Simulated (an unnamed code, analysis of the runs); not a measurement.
# Scatterers in a linear C chain, part 3 of 6

Aim: how strongly do single defects scatter electrons in this chain?

unnamed code; DFT PBE, plane waves, PAW; relaxation of a chain's period (the session's first sound run).

So far. Step 3 (The wire at its relaxed period): At the computed energy nearest the Fermi level there are 2 channels a spin, and the thermal average gives 2.00 G₀. Step 4 (Relaxation of the scattering region, 17 atoms, defect S …): The largest force component on a free atom ends at 0.020 eV/Å, under the limit of 0.03. S ends nearest to C at 1.71 Å. 1 atom of the wire itself, hydrogen apart, moved by over 0.45 Å, up to 0.98 Å.

**5. Transmission, 17 atoms, defect S placed at the side, top site**

This step: DFT PBE, plane waves, PAW; transmission of a junction in a chain (unnamed code).

The cell is now read as a scatterer between two semi-infinite leads, named by two sites one period apart. The scattering states in its self-consistent potential are matched to the leads' states at each energy. One point across is taken, as for a wire in vacuum.

The input, input.yaml:

```yaml
crystal:
  lattice:
    - [7.5, 0.0, 0.0]
    - [0.0, 7.5, 0.0]
    - [0.0, 0.0, 20.5202488107]
  atoms:
    - { symbol: C, position: [0.5, 0.5, 0.0] }
    - { symbol: C, position: [0.5, 0.5, 0.0625] }
    - { symbol: C, position: [0.5, 0.5, 0.125] }
    - { symbol: C, position: [0.5, 0.5, 0.1875] }
    - { symbol: C, position: [0.5, 0.5033345024, 0.2511239422] }
    - { symbol: C, position: [0.5, 0.5113211142, 0.3131330795] }
    - { symbol: C, position: [0.5, 0.5291839355, 0.3770492785] }
    - { symbol: C, position: [0.5, 0.5557748099, 0.4376690992] }
    - { symbol: C, position: [0.5, 0.6304587515, 0.5] }
    - { symbol: C, position: [0.5, 0.5557748099, 0.5623309008] }
    - { symbol: C, position: [0.5, 0.5291839355, 0.6229507215] }
    - { symbol: C, position: [0.5, 0.5113211142, 0.6868669205] }
    - { symbol: C, position: [0.5, 0.5033345024, 0.7488760578] }
    - { symbol: C, position: [0.5, 0.5, 0.8125] }
    - { symbol: C, position: [0.5, 0.5, 0.875] }
    - { symbol: C, position: [0.5, 0.5, 0.9375] }
    - { symbol: S, position: [0.5, 0.8579087746, 0.5] }
kpoints:
  mp_grid: { grid: [1, 1, 6] }
scf:
  occupations: { method: fermi_dirac, width: 0.05 }
hamiltonian:
  xc: pbe
output:
  transmission:
    e_range: [-2, 2]
    de: 0.035
    kmesh: [1, 1]
    reduced_basis: true
    leads: [[15, 0]]
  dos: { projected: true, e_range: [-4, 3] }
  write_potential: true
  write_density: true
  volumetric_format: npy
  elf: true
```

On the command line:

```sh
> dft run input.yaml --threads 4 --pin off --max-ram 8192MiB --backend cpu --events-out ev --progress --plain --runs-dir out
```

Numbers of over 12 decimals in the logs are rounded to 6 here.

Output:

```text
[...]
Crystal: 17 atoms, lattice volume = 1154.264 Å³
Basis set: ecut = 420 eV, 22613 PW (Γ)
Bands: 52, of which v1, the nominal top of the filled ones, is band 35 counted from 1 (34 counted from 0)
Symmetry: 4 space group operations
[...]
k-points: 4 of 6
[...]
SCF iter   1: F=—  HF=-4900.181760 eV  |F-HF|=—  |Δ(HF+E_count)|=         —  Δρ=4.31e-3  dr2=1.38e-1  ethr=1.77e-3  ⟨swp⟩=13.2  Hψ=1457  notcnv=0  defer=16
[...]
SCF iter  10: F=-4900.176175 eV  HF=-4900.176175 eV  |F-HF|=2.77e-8  |Δ(HF+E_count)|=   2.54e-7  Δρ=1.14e-6  dr2=4.36e-8  ethr=1.43e-10  ⟨swp⟩=21.0  Hψ=1052  notcnv=0
SCF 1 converged in 10 iterations: F = -4900.176175 eV  dr2 = 4.36e-8
[...]
transmission: 26 of 156 steps passed
transmission: 52 of 156 steps passed
[...]
transmission: 156 of 156 steps passed
WARN: The output density's exchange-correlation potential varies sharply where the density is thin. Do not read a vacuum level from v_tot or v_xc, or from such a field of the output density. On a cell that repeats whose density bears no net charge and no dipole along the vacuum's axis use v_es (v_loc + v_h of the components); under efield.dipole_correction with no amplitude use v_es + v_field, which holds any externa [...]
SCF converged after 10 iterations
Free energy (F): -4900.176175 eV
[...]
Internal energy: -4900.123827 eV  (E = F + TS)
E sigma→0 (E₀):  -4900.150001 eV
Entropy (-TS):   -0.052348 eV (-3.079 meV/atom)
Fermi energy:    -3.708391 eV
[...]
--- Band table (eV) ---
  k-point 0: bands = [... 31 lower, -4.8947, -4.6954, -4.5795, -3.7002, -3.4655, -3.2604, -2.2921, -1.0506, ... 13 higher]
  k-point 1: bands = [... 31 lower, -5.0053, -4.7425, -4.4653, -3.8238, -3.5132, -3.0626, -2.2589, -1.3963, ... 13 higher]
  k-point 2: bands = [... 31 lower, -5.1668, -4.8739, -4.2927, -3.9605, -3.6206, -2.7009, -2.1933, -1.8442, ... 13 higher]
  k-point 3: bands = [... 31 lower, -5.2435, -4.9813, -4.2057, -4.0066, -3.6871, -2.3380, -2.2324, -2.1604, ... 13 higher]
--- Transmission ---
  basis      : 497 plane waves across, 26 finite elements along
  points     : 1, standing for a mesh of 1 x 1
  unconverged: the k-mesh may be too coarse, since an axis without vacuum has one point: set a kmesh with more there, and mesh_tolerance
[...]
crystal 0  : C1, at the sites [15, 0], period 1.2825 Å, over 8.98 Å; its Hamiltonian steps by up to 11.1 meV
[...]
filled         : 30.3 meV over the level at which it is neutral
    channels       : 2.000000e0 a spin
[...]
junction   : crystal 0 to crystal 0, 0.11 to 19.35 Å
    transmission   : 4.849063e-1 a spin
    error estimate : 4.080934e-5 a spin from the reduction of the transverse basis, at the most 1.154508e-4 at -1.965000 eV
    conductance    : 6.7497e13 S/m² at 300 K (6.7568e13 on every other energy)
    error estimate : 0.1 % from the energy spacing and 0.0 % from band edges of the leads and from resonances (wavevectors taken as independent; lower de), 0.0 % from the reduction of the transverse basis, 2.9 % from the steps of its leads' Hamiltonians or their offsets (lay more layers), 3.8 % from the distance to neutral
    resistance     : 1.1186e-2 Ω µm² beyond half of each lead's own
```

The job ended after 25 s (4 threads of Arm Neoverse V1, shared host; peak memory 1.3 GiB; 82 s of CPU time).

Numbers from this step:

| Item | Value |
| --- | --- |
| energy at zero smearing | -4900.1500 eV |
| transmission at the energy nearest the Fermi level, one spin | 0.4849 |
| step of the lead's Hamiltonian | 11.1 meV |
| conductance of the junction | 0.4900 G₀ |

The transmission, one spin by energy, zero at the Fermi level:

| energy (eV) | transmission, one spin |
| --- | --- |
| -2.0000 | 0.981 |
| -1.7550 | 0.915 |
| -1.5100 | 0.817 |
| -1.2650 | 0.718 |
| -0.9850 | 0.763 |
| -0.7400 | 1.01 |
| -0.7050 | 1.01 |
| -0.4950 | 0.663 |
| -0.2500 | 0.407 |
| -0.0050 | 0.485 |
| 0.2400 | 0.673 |
| 0.4850 | 0.853 |
| 0.7650 | 0.981 |
| 1.0100 | 1.02 |
| 1.1150 | 1.02 |
| 1.2550 | 1.02 |
| 1.5000 | 0.997 |
| 1.7450 | 0.972 |

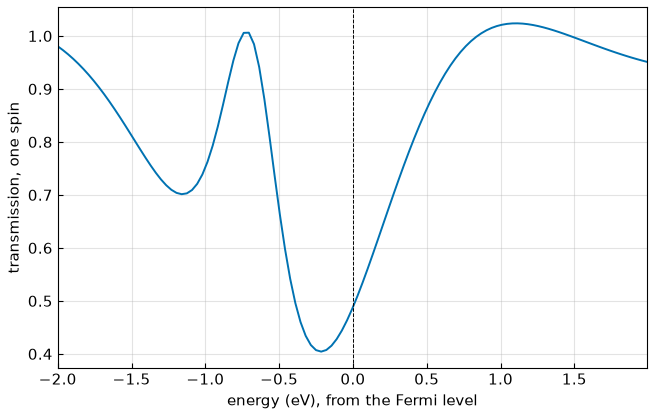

Transmission, one spin, plotted against energy.

The open channels of the lead, one spin stays at 2 for energy from -2 to 1.99 eV.

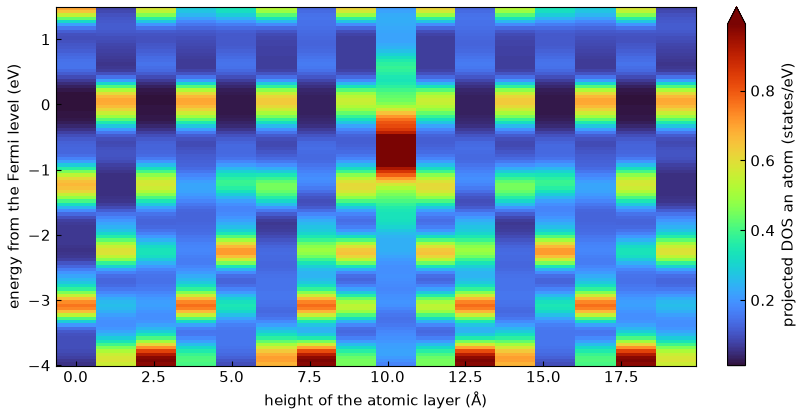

Projected DOS an atom over height of the atomic layer and energy from the Fermi level. Layers: C C C C C C C C CS C C C C C C C (hydrogen named only where alone); broadened by a Gaussian of 0.15 eV, since few k-points sample the long cell.

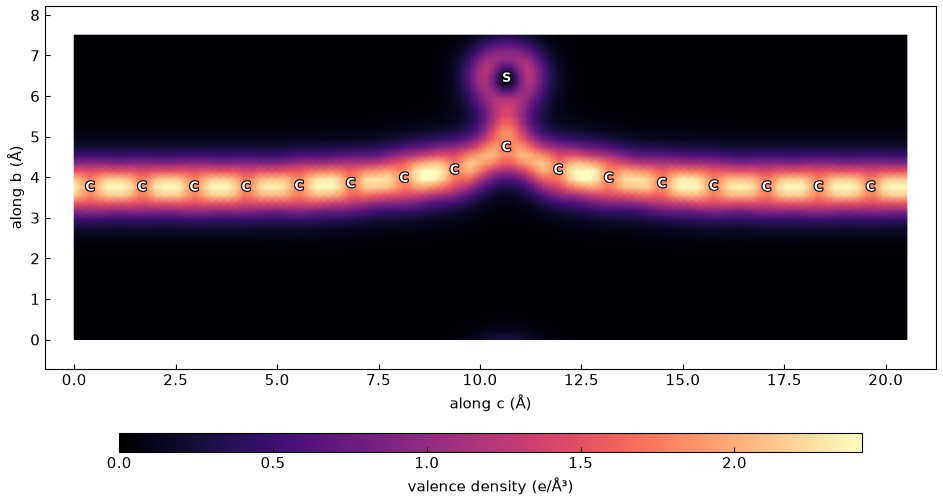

Valence density in the cb plane at fractional x = 0.500, with atoms of C and S within 0.2 Å of it. It is the smooth field of the valence electrons, not physical close to the nuclei.

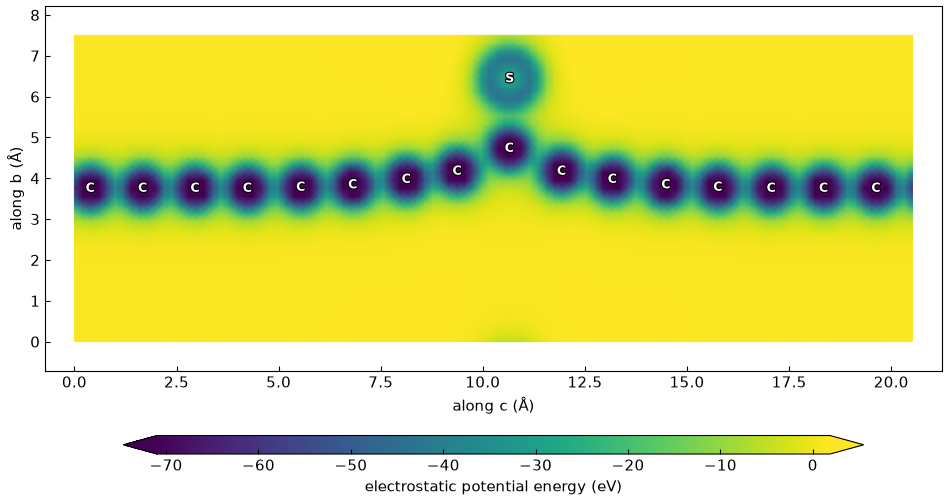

Electrostatic potential energy in the cb plane at fractional x = 0.500, with atoms of C and S within 0.2 Å of it. With pseudopotentials it is smooth inside the atoms' cores, unlike the true potential.

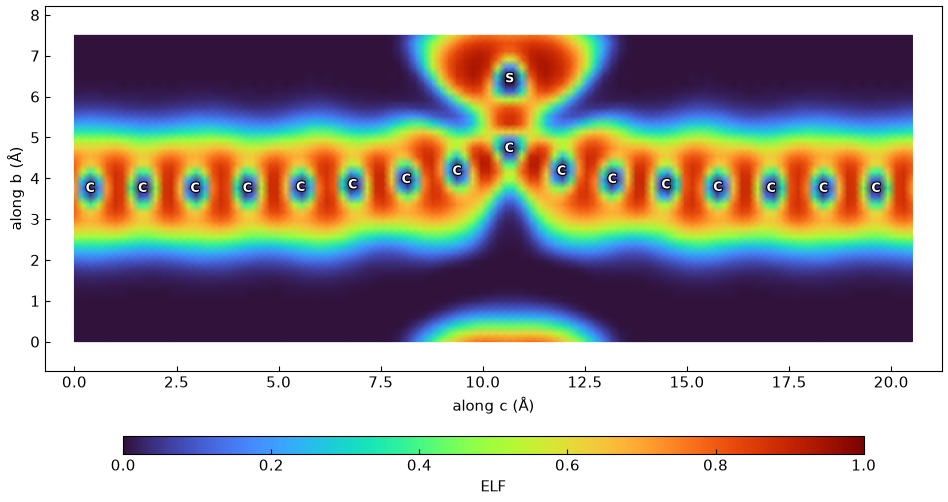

ELF in the cb plane at fractional x = 0.500, with atoms of C and S within 0.2 Å of it. It is the smooth field of the valence electrons, not physical close to the nuclei.

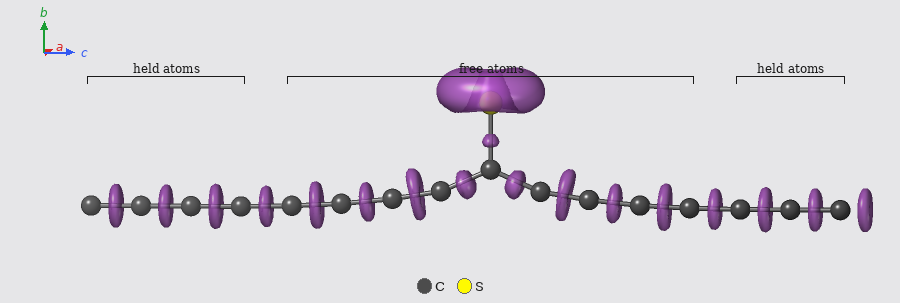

Surface of ELF = 0.85.

By hand: the program gives 6.7497 × 10^13 S/m² over the cell's cross-section of 56.25 Å² = 5.625 × 10^-19 m², so one cell conducts 3.797 × 10^-5 S. Divided by G0 = 2e²/h = 7.748 × 10^-5 S this is 0.490 G0, a resistance of 26.3 kΩ.

The conductance is 0.490 G₀, with 2 channels a spin open in the lead. The lead's Hamiltonian steps by 11.1 meV, which the program lets pass, though it counts in the error estimate.

**6. Conductance and thermopower from T(E), 17 atoms**

This step: Landauer integrals over the computed T(E), interpolated linearly between its energies (analysis of the runs above).

Conductance and thermopower are moments of T(E) over the thermal window; sliding the window along E stands for a gate that leaves T(E) rigid.

Numbers from this step:

* conductance at 300 K, interpolated from T(E): 0.4902 G₀
* thermopower at 300 K: -9.611 μV/K
* Lorenz number over L0: 1.008

T(E) held rigid; rough near sharp steps of T(E). Table of conductance at 300 K by shift of the leads' level:

| shift of the leads' level (eV) | conductance at 300 K (G₀) |
| --- | --- |
| -1.50 | 0.812 |
| -1.25 | 0.717 |
| -1.00 | 0.757 |
| -0.75 | 0.986 |
| -0.50 | 0.678 |
| -0.25 | 0.414 |
| 0.00 | 0.490 |
| 0.25 | 0.681 |
| 0.50 | 0.861 |
| 0.75 | 0.975 |
| 1.00 | 1.02 |
| 1.25 | 1.02 |
| 1.50 | 0.997 |

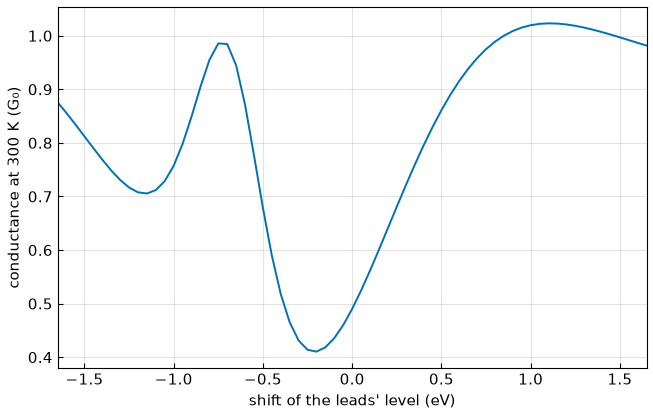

Conductance at 300 K against shift of the leads' level.

T(E) held rigid; rough near sharp steps of T(E). The thermopower at 300 K by shift of the leads' level:

| shift of the leads' level (eV) | thermopower at 300 K (μV/K) |
| --- | --- |
| -1.6 | 3.57 |
| -1.4 | 3.96 |
| -1.2 | 1.16 |
| -1.0 | -6.71 |
| -0.8 | -6.23 |
| -0.6 | 14.2 |
| -0.4 | 17.6 |
| -0.2 | -0.822 |
| 0.0 | -9.61 |
| 0.2 | -9.16 |
| 0.4 | -6.51 |
| 0.6 | -3.89 |
| 0.8 | -1.86 |
| 1.0 | -0.497 |
| 1.2 | 0.298 |
| 1.4 | 0.671 |
| 1.6 | 0.764 |

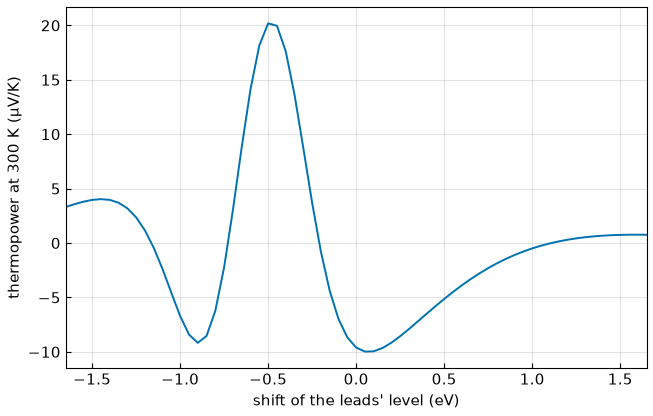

Thermopower at 300 K against shift of the leads' level.

The two levels move by half the bias each and T(E) is held rigid. The current from the zero-bias T(E) by bias:

| bias (V) | current from the zero-bias T(E) (μA) |
| --- | --- |
| 0.000 | 0 |
| 0.100 | 3.80 |
| 0.200 | 7.64 |
| 0.300 | 11.5 |
| 0.400 | 15.5 |
| 0.500 | 19.7 |
| 0.600 | 24.0 |
| 0.700 | 28.6 |
| 0.800 | 33.6 |
| 0.900 | 38.8 |
| 1.000 | 44.6 |
| 1.100 | 50.8 |
| 1.200 | 57.5 |
| 1.300 | 64.6 |
| 1.400 | 72.0 |
| 1.500 | 79.6 |
| 1.600 | 87.2 |
| 1.700 | 94.6 |
| 1.800 | 102 |
| 1.900 | 109 |
| 2.000 | 116 |

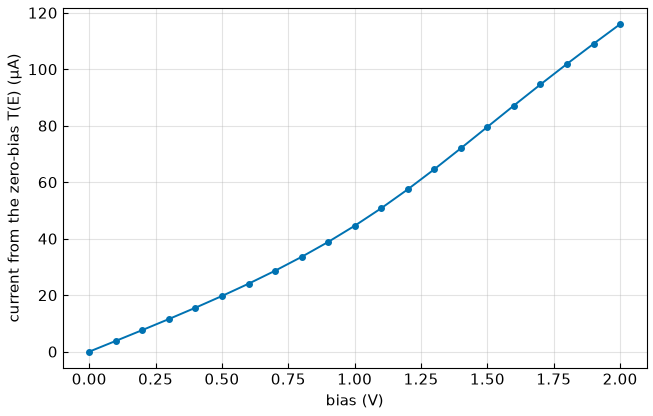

Current from the zero-bias T(E) against bias.

By hand, Mott's formula: S = −(π²k²T/3e) d ln T/dE, and π²k²T/3e = 7.33 μV/K × eV at 300 K. The computed T is 0.444 at -0.075 eV and 0.534 at +0.065 eV, so d ln T/dE ≈ 1.32 per eV and S ≈ -9.67 μV/K, against -9.61 from the integrals.

The thermopower is -9.61 μV/K. The Lorenz ratio is 1.01, where the Wiedemann-Franz law gives 1. Moving the level by up to 0.1 eV either way gives -10.0 to -7.0 μV/K.

[end of part 3 of 6]

[Logs are printed without paths, hosts, clocks, repeated set-up lines and the standing remarks that a program may print on its own settings, such as how far it seeks lower states.]

[Hosts, paths, dates, database ids (printed as entryN), source tags and the programs' standing remarks are cut or masked in the printed files.]
